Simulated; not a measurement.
# C3H5NSe: what the fields show

The calculation's input:

```
crystal:
  periodic: [false, false, false]
  atoms:
    - { symbol: C, position_ang: [0.4028, -1.3076, 0.9588] }
    - { symbol: C, position_ang: [-0.4436, -1.1012, -0.1104] }
    - { symbol: "N", position_ang: [-1.2054, 0.1159, -0.3483] }
    - { symbol: C, position_ang: [-0.6202, 1.3344, -0.3102] }
    - { symbol: Se, position_ang: [1.1866, 1.717, -0.1543] }
    - { symbol: H, position_ang: [0.4993, -0.4543, 1.6677] }
    - { symbol: H, position_ang: [0.8691, -2.212, 1.1174] }
    - { symbol: H, position_ang: [-0.6036, -1.934, -0.7511] }
    - { symbol: H, position_ang: [-1.3634, 2.1703, -0.431] }
    - { symbol: H, position_ang: [1.3614, 1.6203, -1.6358] }
basis:
  gaussian: { orbitals: def2-SVP }
hamiltonian:
  xc: pbe0
relax:
  f_tol: 0.02
  max_steps: 50
output:
  orbitals: {}
```

Command:

```sh
dft run input.yaml --threads 2 --pin off --max-ram 3072MiB --backend cpu --events-out ev --progress --plain --runs-dir out
```

The fields are those of the relaxed geometry.

All numbers below come from RKS PBE0/def2-SVP.

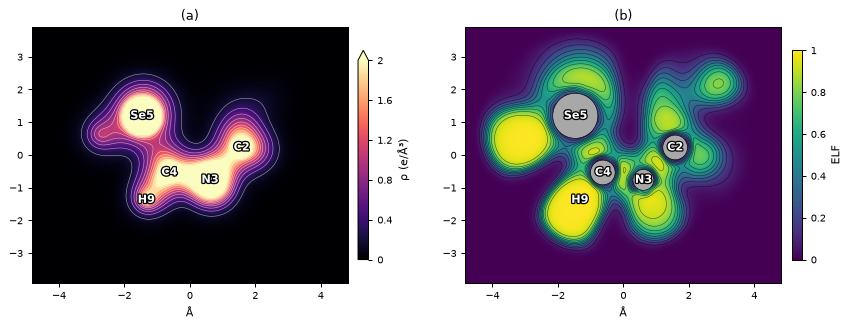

Figure 1. (a) total electron density; (b) ELF on the plane of atoms C2, N3 and C4. Grey discs cover the atomic cores in the ELF map.

Interpret the plot.

The plane passes through C, N, Se and H nuclei. C–N (1.26 Å): ρ is about 2.8 e/Å³ halfway; the ELF peaks at about 0.90 between the atoms (a multiple bond). C–Se (1.93 Å): the density is about 1 e/Å³ at the midpoint; the ELF peaks at about 0.95 between the atoms, as expected for a covalent bond. C–H (1.10 Å): ρ at the midpoint is about 2 e/Å³; the ELF climbs to about 1 towards the hydrogen, as it does in any bond to H (an ordinary covalent bond to hydrogen). C–N (1.39 Å): ρ is about 2.2 e/Å³ halfway; the ELF peaks at about 0.95 between the atoms, as expected for localised, covalent bonding. The ELF also peaks beside N3 and Se5, away from the bonds: lone-pair regions.

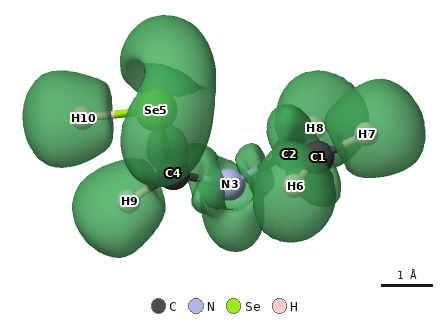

Figure 2. Isosurface of the electron localisation function at 0.75 (green), seen from one side. Core shells and regions of very low density are left out.

Describe the localisation domains.

The ELF exceeds this value in one region between bonded C–C atoms (shared pairs), one region between bonded C–Se atoms (shared pairs), five regions around hydrogen nuclei, one region on N in which the atom's valence shell and bonds are merged and one region wrapped around Se (its valence shell). Along the contacts the grid gives the following. C–C (1.34 Å): the ELF peaks at about 0.95 between the atoms (a short, multiple covalent bond).

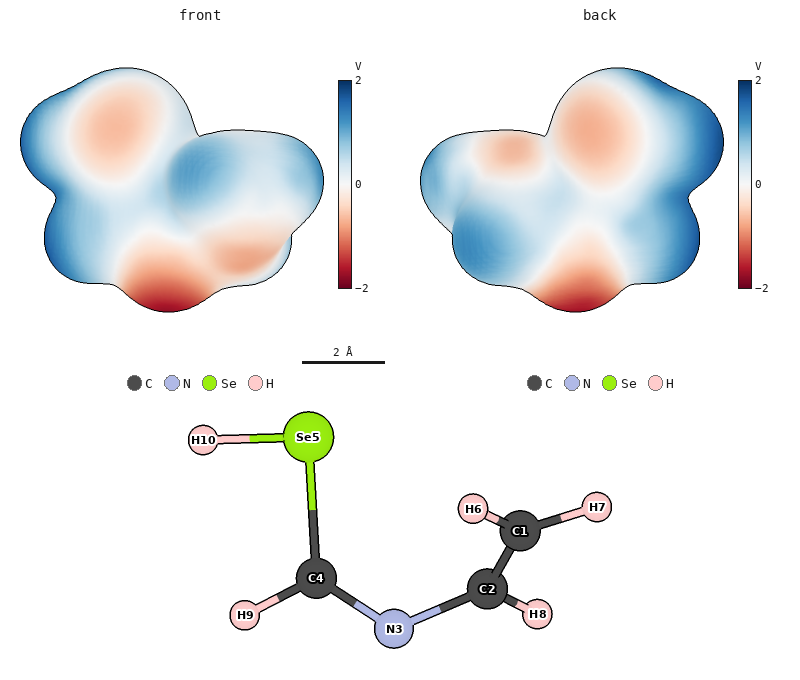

Figure 3. The molecular electrostatic potential painted on the density surface at 0.004 e/bohr³, seen from the front and from behind; the colour scale runs from red (negative) to blue (positive). The bare structure is drawn below in the same view.

Which sites attract a positive test charge, and which a negative one?

A positive charge is drawn to the negative regions and a negative charge to the positive ones. The most negative region (about −1.7 V) lies over N3, the most positive (about +1.7 V) over H9 and H10. N3 is a likely acceptor of a hydrogen bond.

Cost: the PBE0/def2-SVP relaxation behind this (10 atoms in its input) took 49 s of wall time on 2 threads of Arm Neoverse V1, with a peak memory of 0.28 GiB. The host was shared, and the program was a development build.
